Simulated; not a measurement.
# Calculations on SiH$_{3}$O$_{2}$Br

Part 1: Relaxation

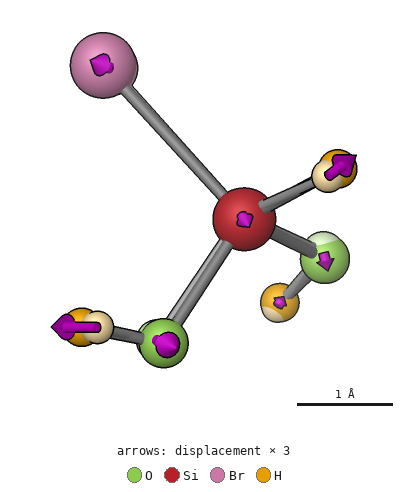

A relaxation of SiH3O2Br. The starting structure is drawn faded, the final one solid; purple arrows show the displacements, magnified 3 times. The two geometries are superimposed by the best rigid fit.

A ball-and-stick model, seen from a free direction.

The run was meant to prepare an end point of a later path (hydrogen shift) calculation, from a guessed geometry; whether the relaxed structure still is that end point isn't judged here.

Computed with an electronic-structure code, RKS PBE0/def2-SVP. Set-up: no spin polarisation; force threshold 0.02 eV/Å; at most 50 steps.

> What happened in the run?

After 7 geometry steps the energy has fallen by 5.44 kcal/mol. Largest force component: 2.6 eV/Å at the start, 0.013 eV/Å at the end. The largest move after the best rigid fit is that of an H atom, 0.24 Å. By element the largest moves are H 0.24 Å, O 0.18 Å, Br 0.11 Å, Si 0.07 Å. Near-neighbour distances that change, for instance: Br–Si 2.123 → 2.238 Å, H–O 1.013 → 0.963 Å, O–Si 1.604 → 1.641 Å, H–O 0.969 → 0.962 Å. Among the angles between lasting bonds that change: Br–Si–H 110.9° → 107.7°, O–Si–H 109.5° → 106.3°, O–Si–H 111.4° → 114.3°. Among other motions, groups turn about O–Si by about 30°.

Part 2: Relaxation

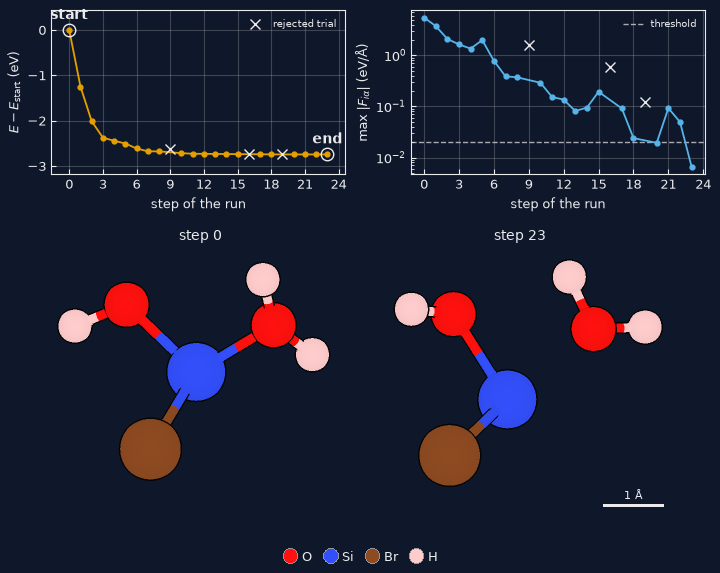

First and last geometry of a relaxation of SiH3O2Br, with the history of the run. A ball-and-stick model, seen at a tilt.

The run was meant to prepare an end point of a later path (hydrogen shift) calculation, from a guessed geometry; whether the relaxed structure still is that end point isn't judged here.

These are results of an electronic-structure code, RKS PBE0/def2-SVP, not measurements. (no spin polarisation; force threshold 0.02 eV/Å; at most 50 steps)

> What do the curves and the structures tell?

It converged. The energy falls by 2.742 eV in 20 accepted moves (23 points after the start). Largest force component: 5.5 eV/Å at the start, 0.0066 eV/Å at the end. The line search rejected the trial steps at points 9, 16, 19 of the run, counted from 0. The forces were under the threshold at step 20 (counted from 0), but the run went on from there. The atom that moves furthest after the best rigid fit is an H atom (0.82 Å). By element the largest moves are H 0.82 Å, Si 0.64 Å, Br 0.35 Å, O 0.28 Å. Near-neighbour distances that change, for instance: H–Si 1.970 → 2.706 Å, O–Si 1.604 → 2.193 Å, Br–Si 2.123 → 2.322 Å, O–Si 1.648 → 1.692 Å. Bonds break, among them: O–Si (1.60 → 2.19 Å). Among the angles between lasting bonds that change: H–O–H 148.1° → 106.3°, O–Si–Br 106.6° → 98.4°. Among other motions, groups turn about O–Si by about 50°. The run took 27 s on 2 threads of Intel(R) Xeon(R) 6975P-C (Granite Rapids), on a shared host, peak memory 0.23 GiB.

| step | E − E(0), eV | largest force component, eV/Å | note |
| --- | --- | --- | --- |
| 0 | 0.0000 | 5.4513 |  |
| 1 | -1.2452 | 3.7386 |  |
| 2 | -2.0098 | 2.0850 |  |
| 3 | -2.3727 | 1.6317 |  |
| 4 | -2.4414 | 1.3504 |  |
| 5 | -2.5009 | 1.9832 |  |
| 6 | -2.6107 | 0.7783 |  |
| 7 | -2.6729 | 0.3873 |  |
| 8 | -2.6748 | 0.3706 |  |
| 9 | -2.6243 | 1.5905 | rejected |
| 10 | -2.7136 | 0.2902 |  |
| 11 | -2.7271 | 0.1531 |  |
| 12 | -2.7281 | 0.1355 |  |
| 13 | -2.7318 | 0.0812 |  |
| 14 | -2.7335 | 0.0949 |  |
| 15 | -2.7355 | 0.1932 |  |
| 16 | -2.7342 | 0.5808 | rejected |
| 17 | -2.7383 | 0.0913 |  |
| 18 | -2.7412 | 0.0240 |  |
| 19 | -2.7401 | 0.1214 | rejected |
| 20 | -2.7415 | 0.0194 |  |
| 21 | -2.7416 | 0.0925 |  |
| 22 | -2.7416 | 0.0495 |  |
| 23 | -2.7418 | 0.0066 |  |

Part 3: Path

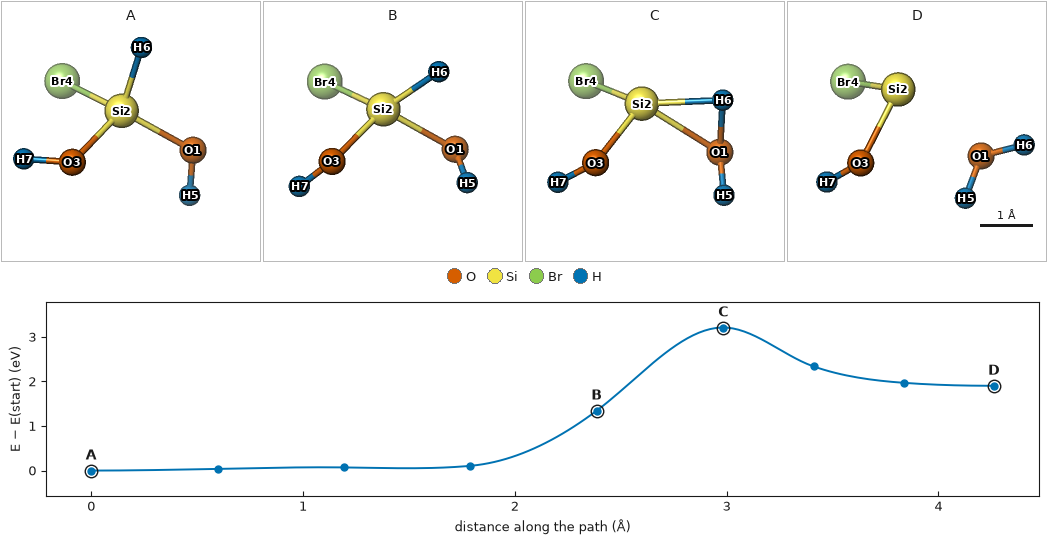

A search for the minimum-energy path of SiH3O2Br by the nudged elastic band. Images are numbered from 0 (start) to 8 (end). Frames A to D are images 0, 4, 5, 8. The picture is a ball-and-stick view, seen at a tilt.

These are results of RKS PBE0/def2-SVP, not measurements. Set-up: 7 movable images; climbing image; force threshold 0.05 eV/Å; iteration limit 60; starting path through a guess of the saddle point.

**Describe the mechanism and the energy profile.**

Breaking: O1–Si2 (1.64 → 1.87 at the top → 2.19 Å), Si2–H6 (1.47 → 1.61 at the top → 2.71 Å). Forming: O1–H6 (2.49 → 1.31 at the top → 0.97 Å). Forward barrier 3.21 eV, backward barrier 1.31 eV, with image 5 at the top; the reaction energy is +1.90 eV. The band is converged.

Cost: 2.2 min on 2 threads of Intel(R) Xeon(R) 6975P-C (Granite Rapids) (shared host), peak memory 0.24 GiB.
